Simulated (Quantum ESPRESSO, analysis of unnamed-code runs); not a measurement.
# LiF (Fm-3m):H_F (0), modes by finite differences (Quantum ESPRESSO), part 2 of 2

Aim: the highest vibrational modes at H_F in LiF (Fm-3m), charge 0, from forces under small displacements. Model: a cell of 64 host atoms with 1 F taken out and 1 H put in.

Quantum ESPRESSO 7.5; Quantum ESPRESSO plane-wave DFT, PBE, GBRV 1.5 PBE potentials; relaxation and finite-displacement force constants of a defect supercell.

So far: The structure; Relaxation.

## 2. Relaxation (continued)

Level of this step: Quantum ESPRESSO plane-wave DFT, PBE, GBRV 1.5 PBE potentials; relaxation of all atoms of a defect supercell at fixed charge in a uniform background (Quantum ESPRESSO).

Step by step:

```
step  energy less that of the first step (eV)
   0                                   0.0000
   1                                  -0.0156
   2                                  -0.0299
   3                                  -0.0459
   4                                  -0.0582
   5                                  -0.0604
   6                                  -0.0627
   7                                  -0.0651
   8                                  -0.0668
   9                                  -0.0671
  10                                  -0.0674
  11                                  -0.0677
  12                                  -0.0679
```

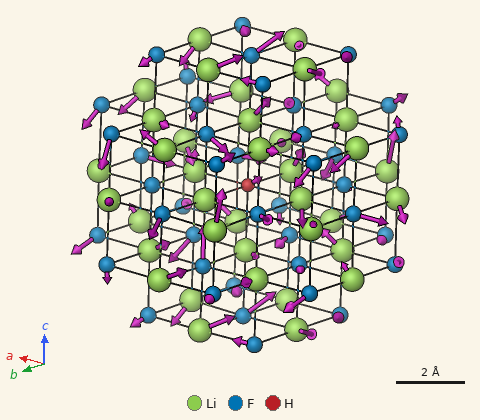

Displacements in the relaxation near the centre, exaggerated; the longest in the cell stands for 0.04 Å.

The atoms that moved most (Å):

```
atom      dx      dy      dz  length
Li43   0.027  -0.015   0.024   0.039
  F7   0.023   0.018   0.025   0.038
Li35  -0.008  -0.034   0.011   0.037
 Li9  -0.008   0.003   0.034   0.035
 F55  -0.026   0.019   0.004   0.033
Li17   0.006  -0.029  -0.012   0.032
 F24   0.008  -0.010   0.029   0.032
 F23  -0.018  -0.017   0.020   0.032
```

First to last step the energy falls by 0.068 eV; the largest move, 0.039 Å, is that of Li43.

## 3. Displaced atoms

Forces at +u and −u give one row of force constants by a central difference; the threshold is tighter, since small differences of forces are read.

7 atoms, the light atom and those nearest to it (Li12, Li19, Li25, Li27, Li28, H31 and Li57) are moved by ±0.015 Å along x, y and z, one at a time: 42 runs. The first:

pw.in

```
&CONTROL
  calculation = 'scf'
  prefix = 'pwscf'
  outdir = './tmp'
  pseudo_dir = './pseudo'
  tprnfor = .true.
  disk_io = 'low'
/
&SYSTEM
  ibrav = 0
  nat = 64
  ntyp = 3
  ecutwfc = 45
  ecutrho = 360
  nbnd = 165
  occupations = 'smearing'
  smearing = 'fd'
  degauss = 0.00073499
  nosym = .true.
/
&ELECTRONS
  conv_thr = 1d-09
  electron_maxstep = 100
  mixing_beta = 0.5
  startingpot = 'file'
  startingwfc = 'file'
/
ATOMIC_SPECIES
Li     6.9400 li_pbe_v1.4.uspp.F.UPF
F     18.9984 f_pbe_v1.4.uspp.F.UPF
H      1.0080 h_pbe_v1.4.uspp.F.UPF
CELL_PARAMETERS angstrom
   8.1304333853    0.0000000000    0.0000000000
   0.0000000000    8.1304333853    0.0000000000
   0.0000000000    0.0000000000    8.1304333853
ATOMIC_POSITIONS crystal
Li    -0.0007105781   -0.0003754004   -0.0002886104
Li    -0.0001907829    0.2503375678    0.2500217282
[... 9 atom lines left out ...]
Li     0.2511063757    0.2494108599    0.4996966005
[... 6 atom lines left out ...]
Li     0.2493934970    0.5002959630    0.2492577117
[... 7 atom lines left out ...]
Li     0.2494911204    0.5001950924    0.7506329747
Li     0.2496403143    0.7507708561    0.4998041966
[... 2 atom lines left out ...]
H      0.2495022950    0.4999988720    0.4998764811
[... 25 atom lines left out ...]
Li     0.5003159158    0.4997583219    0.4999059110
[... 6 atom lines left out ...]
F      0.7494265123    0.7495809392    0.7498225238
K_POINTS gamma
```

On the command line:

```bash
$ OMP_NUM_THREADS=1 mpirun -n 4 pw.x -in pw.in > pw.out
```

The program printed:

```text
[shortened: banners, details of potentials and solvers, and blank lines are left out]
[banner, memory and clock lines left out]
     gamma-point specific algorithms are used
     one sub-group per band group will be used
     bravais-lattice index     =            0
     lattice parameter (alat)  =      15.3643  a.u.
     unit-cell volume          =    3626.9176 (a.u.)^3
     number of atoms/cell      =           64
     number of atomic types    =            3
     number of electrons       =       314.00
     number of Kohn-Sham states=          165
     kinetic-energy cutoff     =      45.0000  Ry
     charge density cutoff     =     360.0000  Ry
     scf convergence threshold =      1.0E-09
     mixing beta               =       0.5000
     number of iterations used =            8  plain     mixing
     Exchange-correlation=  SLA  PW   PBX  PBC
                           (   1   4   3   4   0   0   0)
     crystal axes: (cart. coord. in units of alat)
[...]
The initial density is read from file :
     ./tmp/pwscf.save/charge-density
     Self-consistent Calculation
     iteration #  1     ecut=    45.00 Ry     beta= 0.50
     total energy              =   -1979.99711511 Ry
     estimated scf accuracy    <       0.00772265 Ry
     iteration #  2     ecut=    45.00 Ry     beta= 0.50
[...]
total energy              =   -1979.99665390 Ry
     estimated scf accuracy    <          1.9E-09 Ry
     iteration #  8     ecut=    45.00 Ry     beta= 0.50
[...]
k = 0.0000 0.0000 0.0000 (  9307 PWs)   bands (ev):
   -40.4049 -40.3772 -40.3750 -40.3738 -40.3727 -40.3709 -40.3669 -40.3621
[...]
the Fermi energy is     4.9132 ev
!    total energy              =   -1979.99665390 Ry
     estimated scf accuracy    <          2.4E-10 Ry
[...]
convergence has been achieved in   8 iterations
     Forces acting on atoms (cartesian axes, Ry/au):
     atom    1 type  1   force =     0.00002142    0.00018426   -0.00003550
[...]
Total force =     0.003025     Total SCF correction =     0.000041
```

Force on H31 when it is itself moved (eV/Å):

```
move       Fx       Fy       Fz
  −x   0.0453   0.0009   0.0006
  +x  -0.0511   0.0009   0.0006
  −y  -0.0029   0.0492   0.0006
  +y  -0.0029  -0.0474   0.0006
  −z  -0.0029   0.0009   0.0489
  +z  -0.0029   0.0009  -0.0477
```

## 4. The modes

The force constants among the moved atoms are symmetrised, corrected on the diagonal by the sum over all atoms, weighted by the masses and diagonalised.

Frequencies (cm⁻¹): 302, 302, 302, 304, 304, 304, 342, 342, 352, 352, 352, 385, 386, 386, 423, 423, 423, 480, 938, 938, 938.

The highest, neighbours within 1.3 cm⁻¹ together:

```
mode (cm⁻¹)  modes   mostly on  share
        938      3         H31   0.98
        480      1  6 Li atoms   1.00
        423      3  6 Li atoms   1.00
        386      3  6 Li atoms   0.99
```

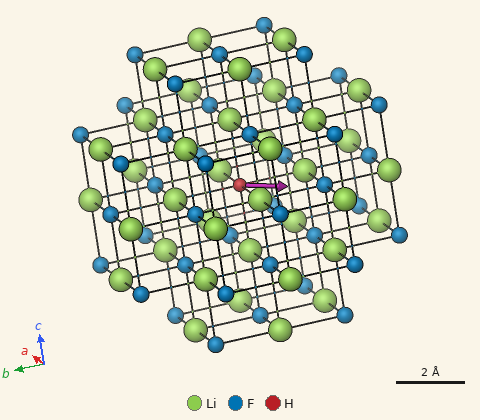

Displacements in the mode at 938 cm⁻¹; arrows are exaggerated.

With one mass changed (modes that lie mostly on that atom and can be followed):

```
atom  new mass (u)  mode (cm⁻¹)  with the new mass (cm⁻¹)  old over new
 H31         2.014          938                       670         1.400
 H31         2.014          938                       670         1.400
 H31         2.014          938                       670         1.400
```

## 5. Summary of results

| Property | Result |
| --- | --- |
| atoms displaced | 7 |
| highest modes | 938 (3 modes), 480, 423 (3 modes), 386 (3 modes) cm⁻¹ |
| highest mode lies on | H31, share 0.98 |

In words: The highest mode lies at 938 cm⁻¹, with a share of 0.98 on H31. In the relaxed cell the nearest neighbours of H31 are Li12 at 2.04 Å, Li19 at 2.04 Å and Li25 at 2.04 Å. Whether the electrons beyond those of H⁺ bind to the hydrogen or fill the cell's lowest conduction state wasn't tested here. A mass of 2.01 u on H31 moves the 938 cm⁻¹ mode to 670 cm⁻¹, a ratio of 1.400 against 1.414 for the atom alone on a fixed wall. The host's spectrum isn't part of this session; modes inside it are discrete here only because the other atoms are held. Limits: harmonic modes at zero temperature, one cell at the zone centre, and PBE's own bond lengths, which move frequencies by a few per cent; hydrogen in a bridge or a short hydrogen bond is strongly anharmonic, and modes on the outer displaced atoms depend on the cut.

[Logs are printed without paths, hosts, clocks, repeated set-up lines and the standing remarks that a program may print on its own settings, such as how far it seeks lower states.]

[Hosts, paths, dates, database ids (printed as entryN), source tags and the programs' standing remarks are cut or masked in the printed files.]
